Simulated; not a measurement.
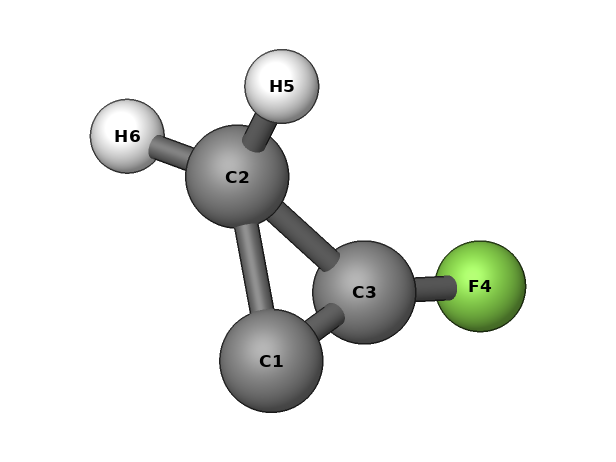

The questions are on Mulliken charges. Charge 0, doublet. Computed geometry: PBE0-D4/def2-TZVP optimisation. No frequency run is at hand to confirm it as a minimum. Method: UKS PBE0-D4/def2-TZVP.

List the Mulliken charges.

| atom | value (e) |
| --- | --- |
| C1 | −0.11 |
| C2 | −0.23 |
| C3 | 0.22 |
| F4 | −0.13 |
| H5 | 0.12 |
| H6 | 0.12 |

Mulliken values depend strongly on the basis set and can even reverse the polarity of a bond.

Timing: the PBE0-D4/def2-TZVP run behind this (6 atoms in its input) took 15 s on 2 threads of Arm Neoverse V2. The host was shared with other jobs. The program was a development build.
